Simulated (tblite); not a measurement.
**Frequency calculation, with input and output: C4H9Br**

System: C4H9Br, SMILES CC(C)(C)Br.
Method: GFN2-xTB, R-SCC (tblite 0.8.0).

The geometry was optimised with GFN2-xTB.

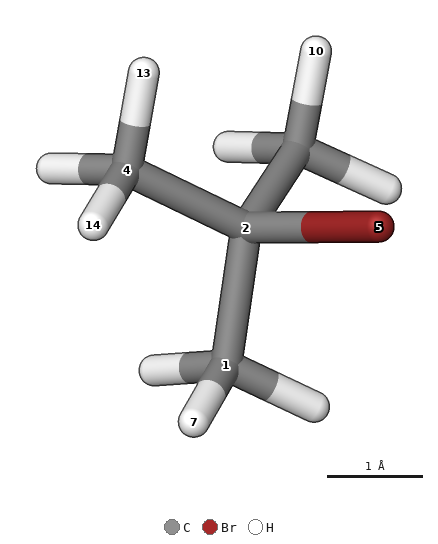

*The structure (stick view, seen at a tilt; atoms are numbered from 1 in the order of the input).*

Input file (calc.py):
```python
"""GFN2-xTB harmonic vibrations"""
import json
import numpy as np
from tblite.interface import Calculator
from tblite.interface import symbols_to_numbers
from ase.data import atomic_masses

symbols = list(map(str, np.loadtxt("input.xyz", skiprows=2, usecols=0, dtype=str, ndmin=1)))
numbers = np.array(symbols_to_numbers(symbols))
positions = np.loadtxt("input.xyz", skiprows=2, usecols=(1, 2, 3), ndmin=2) / 0.529177210903

calc = Calculator("GFN2-xTB", numbers, positions, charge=0, uhf=0)
calc.set("verbosity", 0)
calc.set("accuracy", 0.01)
sp = calc.singlepoint()
h = 0.005  # bohr
n = positions.size
H, D = np.zeros((n, n)), np.zeros((n, 3))
for a in range(n):
    g, d = [], []
    for sign in (1, -1):
        x = positions.ravel().copy()
        x[a] += sign * h
        calc.update(x.reshape(-1, 3))
        y = calc.singlepoint()
        g.append(y.get('gradient').ravel())
        d.append(y.get('dipole'))
    H[a], D[a] = (g[0] - g[1]) / (2 * h), (d[0] - d[1]) / (2 * h)
mass = np.repeat(atomic_masses[numbers], 3)
H = (H + H.T) / 2 / np.sqrt(np.outer(mass, mass))
# project out translations and rotations
com = positions - atomic_masses[numbers] @ positions / atomic_masses[numbers].sum()
T = [np.tile(v, len(numbers)) for v in np.eye(3)] + [np.cross(com, v).ravel() for v in np.eye(3)]
U, sv, _ = np.linalg.svd((np.array(T) * np.sqrt(mass)).T)
Q = U[:, (sv > 1e-3 * sv.max()).sum():]
w, V = np.linalg.eigh(Q.T @ H @ Q)
freq = np.sign(w) * np.sqrt(np.abs(w)) * 5140.487
inten = (((Q @ V).T / np.sqrt(mass)) @ D) ** 2
inten = inten.sum(axis=1) * 974.88
print(f"E = {sp.get('energy'):.8f} Eh, max gradient {np.abs(sp.get('gradient')).max():.2e} Eh/bohr")
print("mode   frequency/cm^-1   IR/(km/mol)")
for i, (v, s) in enumerate(zip(freq, inten), 1):
    print(f"{i:4d} {v:14.2f} {s:14.3f}")
zpe = freq[freq > 0].sum() / 2 / 219474.63
print(f"imaginary modes: {(freq < -10).sum()}, zero-point energy {zpe:.6f} Eh = {zpe * 2625.4996:.4f} kJ/mol")
out = {k: np.asarray(sp.get(k)).tolist() for k in ("energy", "gradient", "charges", "dipole", "orbital-energies", "orbital-occupations")}
out.update(symbols=symbols, positions=(positions * 0.529177210903).tolist(), frequencies=freq.tolist(), intensities=inten.tolist(), zpe=zpe)
json.dump(out, open("results.json", "w"))
```

File input.xyz:
```
14
start geometry
C     -1.362532     0.479269     0.197855
C      0.101415     0.260736    -0.142555
C      0.948249     0.076753     1.104746
C      0.286785    -0.883992    -1.123341
Br     0.749211     1.926984    -1.053304
H     -1.482993     1.331834     0.863555
H     -1.947348     0.660041    -0.702050
H     -1.757572    -0.406088     0.694849
H      0.843196     0.928503     1.774084
H      2.000211    -0.030684     0.847168
H      0.628402    -0.820294     1.633847
H     -0.053089    -1.813406    -0.667759
H      1.334518    -0.995820    -1.395700
H     -0.288454    -0.713866    -2.031394
```

Machine: 1 thread of Intel Xeon @ 2.50GHz (Skylake/Cascade Lake), 189 GiB of memory available, shared host.

Launched with:
```bash
python calc.py
```

Output:
```
E = -17.24851317 Eh, max gradient 2.34e-05 Eh/bohr
mode   frequency/cm^-1   IR/(km/mol)
   1         205.94          0.000
   2         248.07          0.208
   3         248.41          0.216
   4         267.61          0.512
   5         267.73          0.506
   6         277.93          4.713
   7         389.32          0.368
   8         389.44          0.367
   9         502.16          0.840
  10         840.75          2.077
  11         963.80          0.046
  12         963.83          0.046
  13         973.65          0.000
  14        1038.51          0.007
  15        1038.52          0.007
  16        1160.49        104.690
  17        1247.18         16.802
  18        1247.24         16.803
  19        1408.67         20.622
  20        1408.70         20.629
  21        1427.73         15.812
  22        1474.99          0.000
  23        1485.13          0.888
  24        1485.17          0.886
  25        1491.34          7.318
  26        1491.36          7.309
  27        1503.55          6.805
  28        3012.27          0.285
  29        3012.43          0.285
  30        3019.57         74.476
  31        3026.77          0.034
  32        3032.18         17.921
  33        3032.41         16.230
  34        3035.24         41.494
  35        3036.61         14.151
  36        3036.87         13.069
imaginary modes: 0, zero-point energy 0.120040 Eh = 315.1657 kJ/mol
```

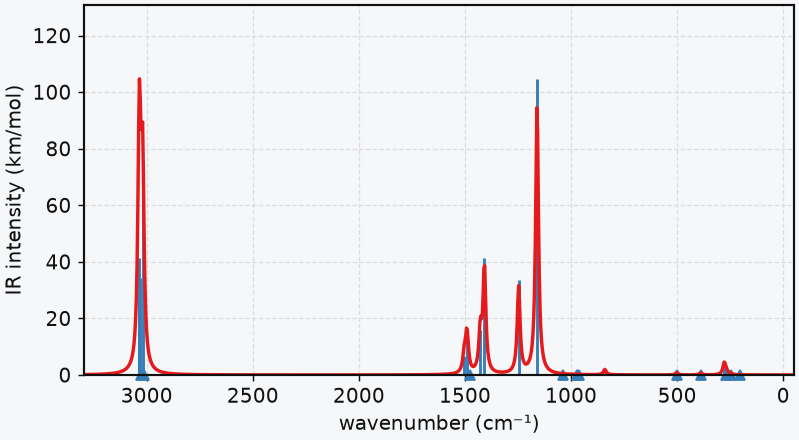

*Harmonic infrared spectrum, unscaled: sticks (degenerate modes added up, dark ones marked on the axis) with a Lorentzian envelope of 16 cm⁻¹ full width, scaled to the tallest stick.*

36 modes from 206 to 3037 cm⁻¹, none imaginary. The strongest line is at 1160 cm⁻¹ (105 km/mol).

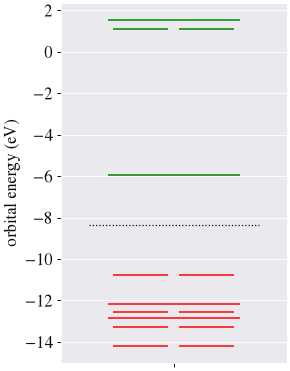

*Orbital energies near the frontier; the dotted line parts filled from empty levels, and levels within 0.02 eV of each other stand side by side.*

Highest filled −10.77 eV, lowest empty −5.96 eV, 4.81 eV apart.

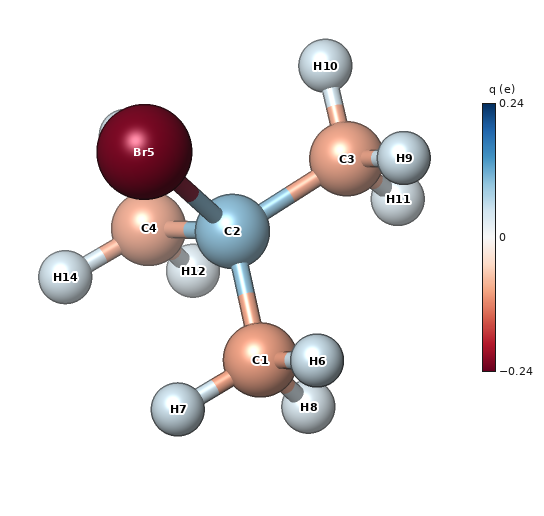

*Mulliken charges, as the colour of each atom (ball-and-stick view, seen at a tilt; atoms are numbered from 1 in the order of the input).*

By element: C −0.10 to +0.11, Br −0.23 and H +0.04 to +0.05 e.

Results in brief:

```csv
quantity,value
outcome,converged
total energy,−17.248513 hartree
basis functions,34
largest force,0.001 eV/Å
HOMO,−10.77 eV
LUMO,−5.96 eV
zero-point energy,0.120040 hartree
dipole moment,4.15 D
"wavenumbers, lowest and highest",206 and 3037 cm⁻¹
wall time,1.8 s
peak memory,0.067 GiB
```
